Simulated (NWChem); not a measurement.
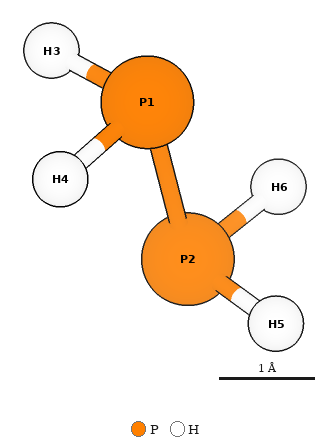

Figure 1. The input geometry (ball-and-stick view, seen at a tilt; atoms are numbered from 1 in the order of the input).

P2H4: single-point calculation

P2H4, SMILES PP, computed with SCAN/6-31G*, RKS (NWChem 7.3.0).

The atoms were displaced at random from an optimised geometry.

The input
```
start mol
memory stack 880 mb heap 220 mb global 1100 mb

geometry noautosym nocenter noautoz
  P      0.359545    -1.033387     0.051163
  P     -0.378272     0.988659     0.079533
  H     -0.493074    -1.572983     0.949373
  H     -0.535540    -1.354836    -1.034292
  H      0.368519     1.538788    -0.955279
  H      0.542738     1.338503     1.100146
end

basis spherical bse
  * library 6-31G*
end

basis "cd basis" spherical
  * library "weigend coulomb fitting"
end

dft
  xc scan
  grid medium
  direct
  noprint "final vectors analysis"
end

esp
  recalculate
end

task dft energy
task esp
```

Command:
```bash
nwchem mol.nw > mol.out
```

What the program printed
```
Northwest Computational Chemistry Package (NWChem) 7.3.0
             --------------------------------------------------------

           Job information
           ---------------

    nwchem branch   = 7.3.0
    use scalapack   = T
    input           = mol.nw
    prefix          = mol.
    data base       = ./mol.db
    status          = startup
    nproc           =        1

           Memory information
           ------------------

    heap     =     28835838 doubles =      220.0 Mbytes
    stack    =    115343355 doubles =      880.0 Mbytes
    global   =    144179200 doubles =     1100.0 Mbytes (distinct from heap & stack)
    total    =    288358393 doubles =     2200.0 Mbytes
    verify   = yes
    hardfail = no

           Directory information
           ---------------------

  0 permanent = .
  0 scratch   = .

                                NWChem Input Module
                                -------------------

 Scaling coordinates for geometry "geometry" by  1.889725989
 (inverse scale =  0.529177249)

                             Geometry "geometry" -> ""
                             -------------------------

 Output coordinates in angstroms (scale by  1.889725989 to convert to a.u.)

  No.       Tag          Charge          X              Y              Z
 ---- ---------------- ---------- -------------- -------------- --------------
    1 P                   15.0000     0.35954500    -1.03338700     0.05116300
    2 P                   15.0000    -0.37827200     0.98865900     0.07953300
    3 H                    1.0000    -0.49307400    -1.57298300     0.94937300
    4 H                    1.0000    -0.53554000    -1.35483600    -1.03429200
    5 H                    1.0000     0.36851900     1.53878800    -0.95527900
    6 H                    1.0000     0.54273800     1.33850300     1.10014600

      Atomic Mass
      -----------

      P                 30.973760
      H                  1.007825

 Effective nuclear repulsion energy (a.u.)      91.0606001381

            Nuclear Dipole moment (a.u.)
            ----------------------------
        X                 Y               Z
 ---------------- ---------------- ----------------
    -0.7526060517    -1.3633390350     3.8179797106

            XYZ format geometry
            -------------------
     6
 geometry
 P                     0.35954500    -1.03338700     0.05116300
 P                    -0.37827200     0.98865900     0.07953300
 H                    -0.49307400    -1.57298300     0.94937300
 H                    -0.53554000    -1.35483600    -1.03429200
 H                     0.36851900     1.53878800    -0.95527900
 H                     0.54273800     1.33850300     1.10014600

 ==============================================================================
                                internuclear distances
 ------------------------------------------------------------------------------
       center one      |      center two      | atomic units |  angstroms
 ------------------------------------------------------------------------------
    2 P                |   1 P                |     4.06790  |     2.15264
    3 H                |   1 P                |     2.55281  |     1.35089
    4 H                |   1 P                |     2.72718  |     1.44316
    5 H                |   2 P                |     2.62609  |     1.38967
    6 H                |   2 P                |     2.68068  |     1.41856
 ------------------------------------------------------------------------------
                         number of included internuclear distances:          5
 ==============================================================================

 ==============================================================================
                                 internuclear angles
 ------------------------------------------------------------------------------
        center 1       |       center 2       |       center 3       |  degrees
 ------------------------------------------------------------------------------
    2 P                |   1 P                |   3 H                |    98.63
    2 P                |   1 P                |   4 H                |    90.38
    3 H                |   1 P                |   4 H                |    91.13
    1 P                |   2 P                |   5 H                |   100.24
    1 P                |   2 P                |   6 H                |    91.07
    5 H                |   2 P                |   6 H                |    95.12
 ------------------------------------------------------------------------------
                            number of included internuclear angles:          6
 ==============================================================================

 Summary of "ao basis" -> "" (spherical)
 ------------------------------------------------------------------------------
       Tag                 Description            Shells   Functions and Types
 ---------------- ------------------------------  ------  ---------------------
 *                           6-31G*                   on all atoms

 Summary of "cd basis" -> "" (spherical)
 ------------------------------------------------------------------------------
       Tag                 Description            Shells   Functions and Types
 ---------------- ------------------------------  ------  ---------------------
 *                  weigend coulomb fitting           on all atoms

                                 NWChem DFT Module
                                 -----------------

                      Basis "ao basis" -> "ao basis" (spherical)
                      -----
  [basis functions not shown]

 Summary of "ao basis" -> "ao basis" (spherical)
 ------------------------------------------------------------------------------
       Tag                 Description            Shells   Functions and Types
 ---------------- ------------------------------  ------  ---------------------
 P                           6-31G*                  8       18   4s3p1d
 H                           6-31G*                  2        2   2s

                      Basis "cd basis" -> "cd basis" (spherical)
                      -----
  [basis functions not shown]

 Summary of "cd basis" -> "cd basis" (spherical)
 ------------------------------------------------------------------------------
       Tag                 Description            Shells   Functions and Types
 ---------------- ------------------------------  ------  ---------------------
 P                  weigend coulomb fitting         17       51   8s4p3d1f1g
 H                  weigend coulomb fitting          5       11   3s1p1d

 Summary of "ao basis" -> "ao basis" (spherical)
 ------------------------------------------------------------------------------
       Tag                 Description            Shells   Functions and Types
 ---------------- ------------------------------  ------  ---------------------
 P                           6-31G*                  8       18   4s3p1d
 H                           6-31G*                  2        2   2s

  Caching 1-el integrals

            General Information
            -------------------
          SCF calculation type: DFT
          Wavefunction type:  closed shell.
          No. of atoms     :     6
          No. of electrons :    34
           Alpha electrons :    17
            Beta electrons :    17
          Charge           :     0
          Spin multiplicity:     1
          Use of symmetry is: off; symmetry adaption is: off
          Maximum number of iterations:  50
          This is a Direct SCF calculation.
          AO basis - number of functions:    44
                     number of shells:    24
          A Charge density fitting basis will be used.
          CD basis - number of functions:   146
                     number of shells:    54
          Convergence on energy requested:  1.00D-06
          Convergence on density requested:  1.00D-05
          Convergence on gradient requested:  5.00D-04

              XC Information
              --------------
                         SCAN Method XC Functional
                  SCAN metaGGA Exchange Functional  1.000
                        SCAN Correlation Potential  1.000

             Grid Information
             ----------------
          Grid used for XC integration:  medium
          Radial quadrature: Mura-Knowles
          Angular quadrature: Lebedev.
          Tag              B.-S. Rad. Rad. Pts. Rad. Cut. Ang. Pts.
          ---              ---------- --------- --------- ---------
          P                   1.00       88           8.0       590
          H                   0.35       45          10.0       434
          Grid pruning is: on
          Number of quadrature shells:   356
          Spatial weights used:  Erf1

          Convergence Information
          -----------------------
          Convergence aids based upon iterative change in
          total energy or number of iterations.
          Levelshifting, if invoked, occurs when the
          HOMO/LUMO gap drops below (HL_TOL):  1.00D-02
          DIIS, if invoked, will attempt to extrapolate
          using up to (NFOCK): 10 stored Fock matrices.

                    Damping( 0%)  Levelshifting(0.5)       DIIS
                  --------------- ------------------- ---------------
          dE  on:    start            ASAP                start
          dE off:    2 iters         50 iters            50 iters

      Screening Tolerance Information
      -------------------------------
          Density screening/tol_rho:  1.00D-10
          AO Gaussian exp screening on grid/accAOfunc:  14
          CD Gaussian exp screening on grid/accCDfunc:  20
          XC Gaussian exp screening on grid/accXCfunc:  20
          Schwarz screening/accCoul:  1.00D-08

      Superposition of Atomic Density Guess
      -------------------------------------

 Sum of atomic energies:        -683.25318388

      Non-variational initial energy
      ------------------------------

 Total energy =    -683.924666
 1-e energy   =   -1125.843464
 2-e energy   =     350.858199
 HOMO         =      -0.240475
 LUMO         =       0.055882

   Time after variat. SCF:      0.2

      3 Center 2 Electron Integral Information
      ----------------------------------------
          Maximum number of 3-center 2e- integrals is:          282656.
            This is reduced with Schwarz screening to:          206736.
            Incore requires a per proc buffer size of:          188195.
          Minimum dble words available (all nodes) is:       144166980
                   This is reduced (for later use) to:       143905737
                      proc 0 Suggested buffer size is:          188195
                         Max Suggested buffer size is:          188195
                              no. integral batches is:            1000

          Incore memory use for 3-center 2e- integrals is turned off.
   Time prior to 1st pass:      0.2

 Grid_pts file          = ./mol.gridpts.0
 Record size in doubles =  12289        No. of grid_pts per rec  =   3070
 Max. records in memory =     77        Max. recs in file   = *********

           Memory utilization after 1st SCF pass:
           Heap Space remaining (MW):        0.00                 515
          Stack Space remaining (MW):      115.34           115342892

   convergence    iter        energy       DeltaE   RMS-Dens  Diis-err    time
 ---------------- ----- ----------------- --------- --------- ---------  ------
 d= 0,ls=0.0,diis     1   -685.0665456713 -7.76D+02  1.15D-02  1.42D-01     0.6
 d= 0,ls=0.0,diis     2   -685.0841007669 -1.76D-02  5.59D-03  2.09D-02     0.9
 d= 0,ls=0.0,diis     3   -685.0873958719 -3.30D-03  1.89D-03  4.04D-03     1.1
 d= 0,ls=0.0,diis     4   -685.0880847875 -6.89D-04  4.14D-04  1.82D-04     1.4
 d= 0,ls=0.0,diis     5   -685.0881228113 -3.80D-05  3.69D-05  6.97D-07     1.7
 d= 0,ls=0.0,diis     6   -685.0881229142 -1.03D-07  1.58D-05  1.84D-07     2.1
 d= 0,ls=0.0,diis     7   -685.0881229511 -3.69D-08  3.73D-06  1.23D-08     2.4

         Total DFT energy =     -685.088122951144
      One electron energy =    -1127.692728383553
           Coulomb energy =      399.602246202460
    Exchange-Corr. energy =      -48.058240908196
 Nuclear repulsion energy =       91.060600138146

 Numeric. integr. density =       34.000005935717

     Total iterative time =      2.1s

 center of mass
 --------------
 x =  -0.02000089 y =  -0.04113815 z =   0.11767503

 moments of inertia (a.u.)
 ------------------
         271.412267894732          72.458828152039          -0.053016010974
          72.458828152039          48.365231822711          -2.846656224143
          -0.053016010974          -2.846656224143         290.158076555128

     Multipole analysis of the density
     ---------------------------------

     L   x y z        total         alpha         beta         nuclear
     -   - - -        -----         -----         ----         -------
     0   0 0 0     -0.000000    -17.000000    -17.000000     34.000000

     1   1 0 0      0.009530      0.381068      0.381068     -0.752606
     1   0 1 0      0.002719      0.683029      0.683029     -1.363339
     1   0 0 1     -0.012072     -1.915026     -1.915026      3.817980

     2   2 0 0    -24.245290    -21.131959    -21.131959     18.018628
     2   1 1 0      2.628138     16.291599     16.291599    -29.955060
     2   1 0 1      0.281969     -0.136667     -0.136667      0.555303
     2   0 2 0    -21.399546    -80.602187    -80.602187    139.804827
     2   0 1 1     -0.636783     -0.848557     -0.848557      1.060331
     2   0 0 2    -20.038532    -17.568666    -17.568666     15.098801

 Task  times  cpu:        2.3s     wall:        2.3s

                                NWChem Input Module
                                -------------------

                     NWChem Electrostatic Potential Fit Module
                     -----------------------------------------

 Atom parameters

 Number of atoms is                                    6
 Number of basis functions is                         44

 Grid parameters

 Maximum number of grid points is                   1971
 Number of grid points is                           1970
 Grid range                                     0.300000 nm
 Grid spacing                                   0.050000 nm
 Probe radius                                   0.070000 nm
 Atom radius factor                             1.000000

 Atomic radii

    1    0.100000
   15    0.180000
 FASTESP  F
  using M.O. file = ./mol.movecs

    Atom              Coordinates                           Charge

                                                  ESP

    1 P     0.035955   -0.103339    0.005116   -0.270728
    2 P    -0.037827    0.098866    0.007953   -0.298438
    3 H    -0.049307   -0.157298    0.094937    0.153977
    4 H    -0.053554   -0.135484   -0.103429    0.121881
    5 H     0.036852    0.153879   -0.095528    0.153024
    6 H     0.054274    0.133850    0.110015    0.140286
                                            ------------
                                               -0.000000

 Dipole moment                                  0.021919

 Quadrupole moment Qxx                         -3.929709
                   Qyy                          2.288655
                   Qzz                          1.641054

 RMS deviation kJ/mol                           0.577797

 RRMS %                                        74.250130

 Task  times  cpu:        0.3s     wall:        0.3s
 Total times  cpu:        2.7s     wall:        2.7s
```

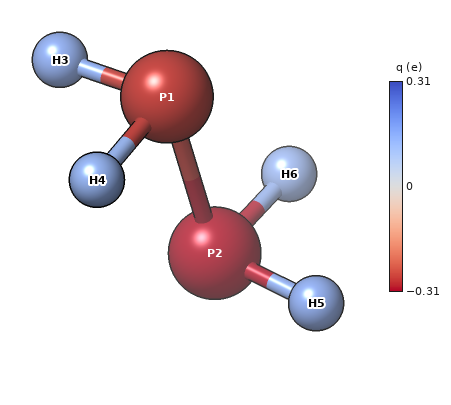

Figure 2. ESP-fitted charges, as the colour of each atom (ball-and-stick view, seen at a tilt; atoms are numbered from 1 in the order of the input). By element: P −0.30 to −0.27 and H +0.12 to +0.15 e.

Key numbers

```csv
quantity,value
outcome,converged
total energy,−685.088123 hartree
basis functions,44
dipole moment,0.04 D
hardware,"1 thread of Intel Xeon (Granite Rapids), 16 GiB of memory available, shared host"
wall time,3.3 s
peak memory,0.11 GiB
```
